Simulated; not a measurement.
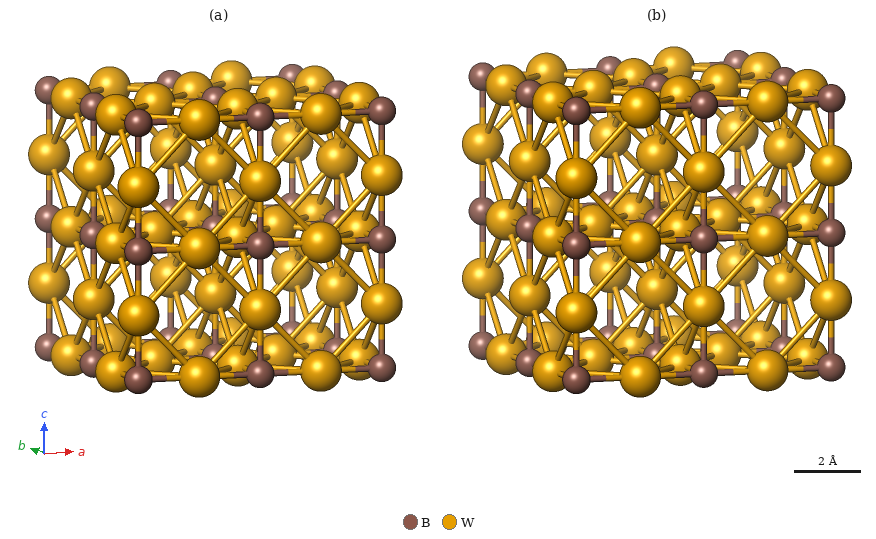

The structure of a crystal of BW₃ (a generated structure, set up in Pm-3m) (coarse preliminary run) before (left) and after (right) a relaxation, at one scale.

The picture is a ball-and-stick view of the cell of the calculation, repeated 2 × 2 × 2 with one cell outlined, seen slightly off an axis.

Theory: DFT PBE, scalar-relativistic, plane waves, PAW.

Input file:
```yaml
crystal:
  lattice:
    - [3.97580336, 0.0, 0.0]
    - [0.0, 3.97580336, 0.0]
    - [0.0, 0.0, 3.97580336]
  atoms:
    - { symbol: B, position: [0.0, 0.0, 0.0] }
    - { symbol: W, position: [0.5, 0.0, 0.0] }
    - { symbol: W, position: [0.0, 0.5, 0.0] }
    - { symbol: W, position: [0.0, 0.0, 0.5] }
basis:
  ecutwfc: 420
kpoints:
  mp_grid: { grid: [4, 4, 4] }
hamiltonian:
  xc: pbe
scf:
  occupations: { method: gaussian, width: 0.1 }
  lower_state_search: "off"
output:
  forces: true
  stress: true
  eigenvalues: true
relax:
  adjacent_minimum: "off"
  f_tol: 0.04
  max_steps: 70
  cell: { stress_tol: 0.4 }
```

Launched with:
```bash
dft run input.yaml --threads 1 --pin off --max-ram 2560MiB --backend cpu --events-out ev --progress --plain --runs-dir out
```

Q: What changed between the two?

A: The energy falls by 219 meV per atom in 2 accepted moves (3 points after the start). All forces vanish by symmetry, so only the cell relaxes. The pressure goes from 34.30 to −0.21 GPa. At 1 point the geometry stayed and the basis and grid were re-selected for the new cell (energy shift of 1.7 meV per atom at most each time). The atoms keep their places relative to the cell (all moves are under 0.005 Å). Cell: a = b = c 3.976 → 4.161 Å (+4.7 %). Volume +14.7 %. Near-neighbour distances that change, for instance: W2–W3 2.811 → 2.942 Å, B1–W2 1.988 → 2.081 Å. The space group stays Pm-3m (No. 221). Cost: 5.8 s on 1 thread of Arm Neoverse V1, with other jobs on the host, peak memory 0.31 GiB.

Limits of the set-up: the k-point mesh may be coarse for a cell with partly filled bands.
